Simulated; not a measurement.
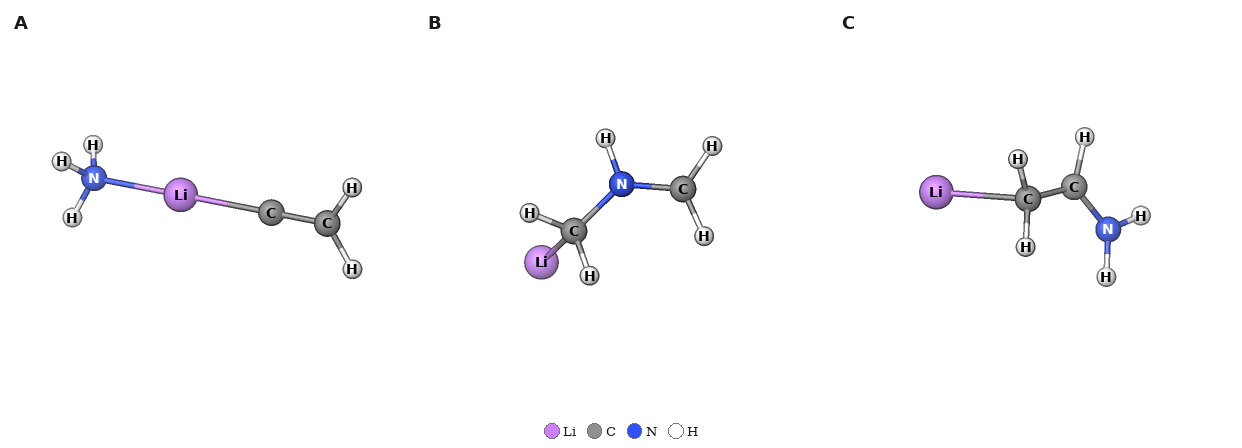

3 stationary structures of one formula. The species has charge +1 and is a spin singlet. Geometries: PBE-D4/def2-SVP. Electronic energies: PBE-D4/def2-SVP, without zero-point energy. No frequency run is at hand to confirm each as a minimum. Each is one conformer, not always the lowest.

**Rank them by energy, lowest first.**

C is lowest; B lies 111.5 kJ/mol above it, A lies 217.8 kJ/mol above it.

Timing: 3 timed runs behind this (inputs of 9 atoms) took 6 to 40 s of wall time each, on 2 threads of AMD EPYC 9R14. The hosts were shared, and the program was a development build.
